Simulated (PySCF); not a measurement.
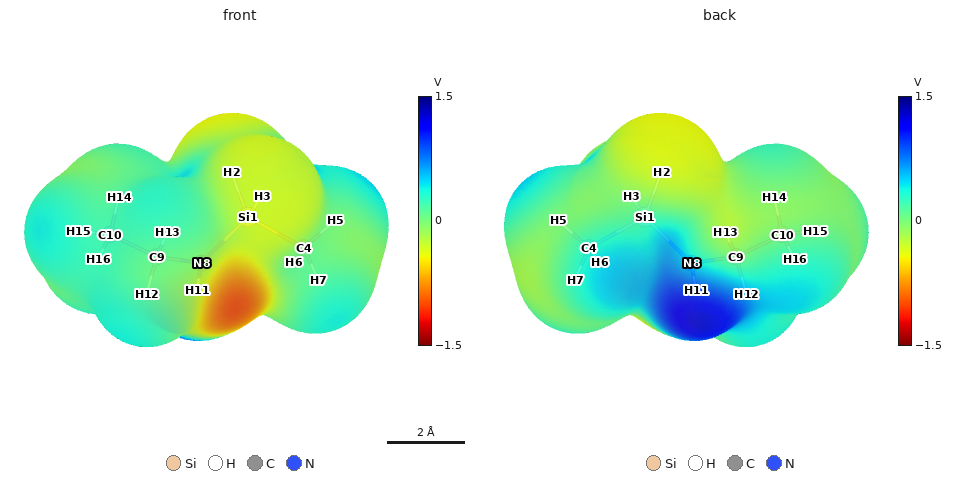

C3H11NSi (SiH2Me(NHEt)). The molecular electrostatic potential painted on the density surface at 0.001 e/bohr³, seen from the front and from behind; red is negative and blue positive.

Geometry: PBE0-D3(BJ)/def2-SVP.

Level of theory: PySCF 2.14.0, PBE0/pcSseg-1, SCF density, gas phase, non-relativistic.

Input

```
{"job": {"kind": "nmr", "xc": "PBE0", "basis": "pcSseg-1"}, "charge": 0, "multiplicity": 1}
Si     0.540411     1.155932     0.282652
H      0.217274     1.245889     1.750978
H      2.027070     0.994510     0.190358
C     -0.041063     2.737547    -0.537831
H      0.440575     3.613605    -0.076329
H     -1.130031     2.862060    -0.426786
H      0.198118     2.733288    -1.612024
N     -0.169797    -0.191270    -0.546528
C      0.224045    -1.572551    -0.375208
C     -0.509459    -2.312225     0.735961
H     -1.119277    -0.081161    -0.887785
H      0.090313    -2.116854    -1.328219
H      1.309814    -1.595288    -0.175947
H     -0.346904    -1.823825     1.709584
H     -0.169896    -3.357340     0.815011
H     -1.595543    -2.326266     0.548531
```

Launched as:

```sh
OMP_NUM_THREADS=1 python probes_run.py task.json out
```

Describe the electrostatic potential map.

Answer. The most negative region (about −0.9 V, or −21 kcal/mol for a unit charge) lies over N8, the most positive (about +1.2 V, or +28 kcal/mol for a unit charge) over H11.

Run time: the PBE0/pcSseg-1 NMR shielding run behind this (16 atoms in its input) needed 19 s (wall time) on one thread of Arm Neoverse V1, with a peak memory of 0.76 GiB. The host was shared with other jobs, which can slow a run.
